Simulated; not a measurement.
# Run report: HOF, geometry relaxation

- system: HOF (hypofluorous acid)
- method: B2PLYP/cc-pVTZ, RKS

The geometry comes from this level: PBE0-D4/def2-TZVP. Figures and captions count atoms from 1; the log counts them from 0 in places.

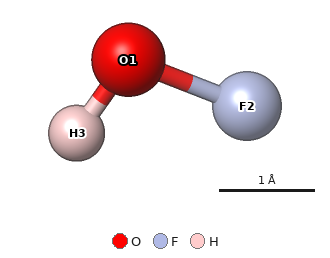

The input geometry (ball-and-stick view, seen at a tilt; atoms are numbered from 1 in the order of the input). Bond lengths as drawn: F–O 1.41 Å and H–O 0.97 Å.

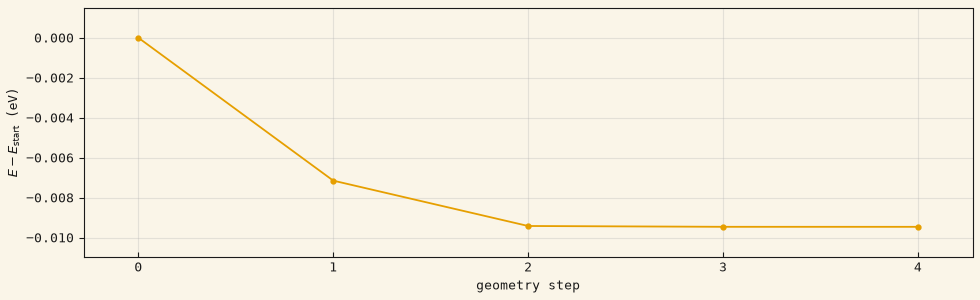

Progress of the relaxation, step by step (the first geometry is step 0 here and step 1 in the log). The atom that moves furthest after the best rigid fit is O1 (0.013 Å). By element the largest moves are O 0.013 Å, F 0.011 Å, H 0.002 Å. Among the contacts that change: O1–F2 1.406 → 1.431 Å. After 4 geometry steps the energy has fallen by 0.009 eV. Largest force component: 0.73 eV/Å at the start, 0.00042 eV/Å at the end. (Atoms are counted from 1 in the order of the input.)

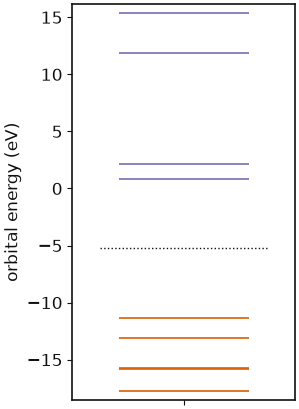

Orbital energies near the frontier; the dotted line parts filled from empty levels, and levels within 0.02 eV of each other stand side by side. Highest filled −11.32 eV, lowest empty 0.86 eV, 12.18 eV apart.

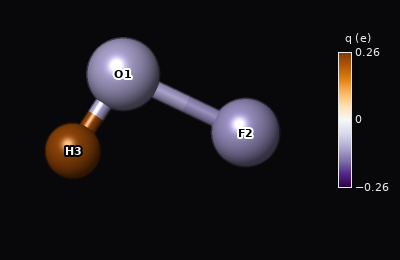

Mulliken charges, as the colour of each atom (ball-and-stick view, seen on its broad side; atoms are numbered from 1 in the order of the input). By element: O −0.12, F −0.13 and H +0.25 e.

These pictures come from the run below.

### Input
```yaml
crystal:
  periodic: [false, false, false]
  atoms:
    - {symbol: O, position_ang: [0.430590, -0.210340, 0.216330]}
    - {symbol: F, position_ang: [-0.221910, 1.014620, -0.010980]}
    - {symbol: H, position_ang: [-0.208690, -0.804280, -0.205350]}
basis:
  gaussian:
    orbitals: cc-pVTZ
hamiltonian:
  xc: {name: B2PLYP}
relax:
  f_tol: 0.002
output: {orbitals: {seedname: orbitals}}
```

Launched with:
```bash
dft run in.yaml --threads 1 --pin off --max-ram 3480MiB --events-out events.jsonl --progress --plain --runs-dir runs
```

### Output
```
The last accepted step is kept in runs//last_step.txt (removed where the run ends without a failure and the disk answers)
Functional definition: B2PLYP
  name "B2PLYP"
  parameter a = 0.53
  parameter c = 0.27
  exchange = (1 - a)*b88_x + a*exact_x
  correlation = (1 - c)*lyp_c + c*(mp2_os + mp2_ss)
538 factors; integrals over basis functions are off by at most 3.4e-4 eV
mean field evaluation 1: about -4770.6780 eV, gradient 2.1e1 eV
mean field evaluation 2: about -4770.6784 eV, gradient 2.1e1 eV
mean field evaluation 4: about -4771.2613 eV, gradient 4.7e0 eV
mean field evaluation 8: about -4771.2908 eV, gradient 2.1e-2 eV
mean field evaluation 16: about -4771.2908 eV, gradient 3.2e-6 eV
mean field -4771.29080150 eV, -175.3417028580 hartree, gradient 3.2e-6 eV, S^2 0.000000; 0 other end points of the search recorded, 0 dependent functions left out
2 core orbitals not correlated: weight in the atoms' cores, before any rotation towards them, 1.000 or more for the frozen orbitals, at most 0.000 for the correlated occupied ones
reference -4771.29086694 eV, -175.3417052628 hartree; 7, 7 occupied and 65, 65 virtual orbitals, 538 factors
second order -16.39172333 eV of doubles, -0.00000000 eV of singles
the calculation of the forces begins
relax step   1: F+E_penalty+E_count = -4775.71656680 eV  Δ(F+E_penalty+E_count) = +0.000e0 eV  max|allowed force component| = 7.283e-1 eV/Å  Δτ_max = 0.0000 Å  (41 SCF iters, accepted)
these checks for a lower state are left out or cut short: starts, cluster_reference, orbital_swaps, neighbouring_geometries, increment
538 factors; integrals over basis functions are off by at most 3.4e-4 eV
mean field -4771.28420261 eV, -175.3414603534 hartree, gradient 1.3e-6 eV, S^2 0.000000; 0 other end points of the search recorded, 0 dependent functions left out
2 core orbitals not correlated: weight in the atoms' cores, before any rotation towards them, 1.000 or more for the frozen orbitals, at most 0.000 for the correlated occupied ones
reference -4771.28426813 eV, -175.3414627612 hartree; 7, 7 occupied and 65, 65 virtual orbitals, 538 factors
second order -16.44264869 eV of doubles, -0.00000000 eV of singles
the calculation of the forces begins
relax step   2: F+E_penalty+E_count = -4775.72371776 eV  Δ(F+E_penalty+E_count) = -7.151e-3 eV  max|allowed force component| = 3.206e-1 eV/Å  Δτ_max = 0.0067 Å  (40 SCF iters, accepted)
these checks for a lower state are left out or cut short: starts, cluster_reference, orbital_swaps, neighbouring_geometries, increment
538 factors; integrals over basis functions are off by at most 3.4e-4 eV
mean field evaluation 32: about -4771.2735 eV, gradient 3.2e-2 eV
mean field -4771.27354826 eV, -175.3410688131 hartree, gradient 1.2e-6 eV, S^2 0.000000; 0 other end points of the search recorded, 0 dependent functions left out
2 core orbitals not correlated: weight in the atoms' cores, before any rotation towards them, 1.000 or more for the frozen orbitals, at most 0.000 for the correlated occupied ones
reference -4771.27361388 eV, -175.3410712246 hartree; 7, 7 occupied and 65, 65 virtual orbitals, 538 factors
second order -16.49051931 eV of doubles, -0.00000000 eV of singles
the calculation of the forces begins
relax step   3: F+E_penalty+E_count = -4775.72598847 eV  Δ(F+E_penalty+E_count) = -2.271e-3 eV  max|allowed force component| = 3.300e-2 eV/Å  Δτ_max = 0.0066 Å  (41 SCF iters, accepted)
these checks for a lower state are left out or cut short: starts, cluster_reference, orbital_swaps, neighbouring_geometries, increment
538 factors; integrals over basis functions are off by at most 3.4e-4 eV
mean field -4771.27244132 eV, -175.3410281340 hartree, gradient 2.6e-6 eV, S^2 0.000000; 0 other end points of the search recorded, 0 dependent functions left out
2 core orbitals not correlated: weight in the atoms' cores, before any rotation towards them, 1.000 or more for the frozen orbitals, at most 0.000 for the correlated occupied ones
reference -4771.27250696 eV, -175.3410305460 hartree; 7, 7 occupied and 65, 65 virtual orbitals, 538 factors
second order -16.49476808 eV of doubles, -0.00000000 eV of singles
the calculation of the forces begins
relax step   4: F+E_penalty+E_count = -4775.72602870 eV  Δ(F+E_penalty+E_count) = -4.023e-5 eV  max|allowed force component| = 5.070e-3 eV/Å  Δτ_max = 0.0011 Å  (34 SCF iters, accepted)
these checks for a lower state are left out or cut short: starts, cluster_reference, orbital_swaps, neighbouring_geometries, increment
538 factors; integrals over basis functions are off by at most 3.4e-4 eV
mean field -4771.27245246 eV, -175.3410285434 hartree, gradient 4.9e-6 eV, S^2 0.000000; 0 other end points of the search recorded, 0 dependent functions left out
2 core orbitals not correlated: weight in the atoms' cores, before any rotation towards them, 1.000 or more for the frozen orbitals, at most 0.000 for the correlated occupied ones
reference -4771.27251810 eV, -175.3410309554 hartree; 7, 7 occupied and 65, 65 virtual orbitals, 538 factors
second order -16.49473273 eV of doubles, -0.00000000 eV of singles
the calculation of the forces begins
relax step   5: F+E_penalty+E_count = -4775.72603030 eV  Δ(F+E_penalty+E_count) = -1.596e-6 eV  max|allowed force component| = 4.221e-4 eV/Å  Δτ_max = 0.0003 Å  (28 SCF iters, accepted)
538 factors; integrals over basis functions are off by at most 3.4e-4 eV
mean field evaluation 64: about -4771.2725 eV, gradient 2.0e-2 eV
mean field -4771.27245246 eV, -175.3410285434 hartree, gradient 4.9e-6 eV, S^2 0.000000; 1 other end points of the search recorded, 0 dependent functions left out
2 core orbitals not correlated: weight in the atoms' cores, before any rotation towards them, 1.000 or more for the frozen orbitals, at most 0.000 for the correlated occupied ones
reference -4771.27251810 eV, -175.3410309554 hartree; 7, 7 occupied and 65, 65 virtual orbitals, 538 factors
second order -16.49473273 eV of doubles, -0.00000000 eV of singles
the calculation of the forces begins
Total energy: -4775.72609593 eV, -175.5046969222 hartree
Atom 0 at     0.437852    -0.221255     0.219161 Å, force    -0.000356    -0.000235    -0.000224 eV/Å
Atom 1 at    -0.228144     1.023418    -0.013474 Å, force     0.000031    -0.000188    -0.000003 eV/Å
Atom 2 at    -0.209718    -0.802163    -0.205687 Å, force     0.000324     0.000422     0.000227 eV/Å
Dipole moment:    -0.180297    -0.336137    -0.137629 e Å
```

### Trajectory as extended XYZ (Å, eV, eV/Å), 5 frames, from step=1 to step=5
```
3
Properties=species:S:1:pos:R:3:forces:R:3 step=1 energy=-4775.71657
O     0.4306   -0.2103    0.2163    0.3439  -0.7283   0.1106
F    -0.2219    1.0146   -0.0110   -0.3731   0.6668  -0.1337
H    -0.2087   -0.8043   -0.2054    0.0293   0.0616   0.0231
3
Properties=species:S:1:pos:R:3:forces:R:3 step=2 energy=-4775.72372
O     0.4329   -0.2156    0.2170    0.2086  -0.3206   0.0805
F    -0.2246    1.0208   -0.0118   -0.1825   0.2816  -0.0703
H    -0.2084   -0.8051   -0.2053   -0.0261   0.0390  -0.0102
3
Properties=species:S:1:pos:R:3:forces:R:3 step=3 energy=-4775.72599
O     0.4368   -0.2207    0.2187    0.0330  -0.0145   0.0168
F    -0.2276    1.0241   -0.0131   -0.0157   0.0029  -0.0084
H    -0.2092   -0.8034   -0.2056   -0.0173   0.0116  -0.0084
3
Properties=species:S:1:pos:R:3:forces:R:3 step=4 energy=-4775.72603
O     0.4377   -0.2212    0.2191    0.0033   0.0017   0.0020
F    -0.2281    1.0237   -0.0134   -0.0004  -0.0051  -0.0008
H    -0.2096   -0.8024   -0.2057   -0.0029   0.0034  -0.0012
3
Properties=species:S:1:pos:R:3:forces:R:3 step=5 energy=-4775.72603
O     0.4379   -0.2213    0.2192   -0.0004  -0.0002  -0.0002
F    -0.2281    1.0234   -0.0135    0.0000  -0.0002   0.0000
H    -0.2097   -0.8022   -0.2057    0.0003   0.0004   0.0002
```

### Summary

- outcome: converged
- total energy: −175.504697 hartree
- SCF energy: −175.341031 hartree
- basis functions: 74
- largest force: 0.001 eV/Å
- SCF solution under orbital rotations: stable
- HOMO: −11.32 eV
- LUMO: 0.86 eV
- dipole moment: 1.95 D
- hardware: 1 thread of Arm Neoverse V1, 24 GiB of memory available, shared host
- wall time: 14 s
- peak memory: 0.13 GiB
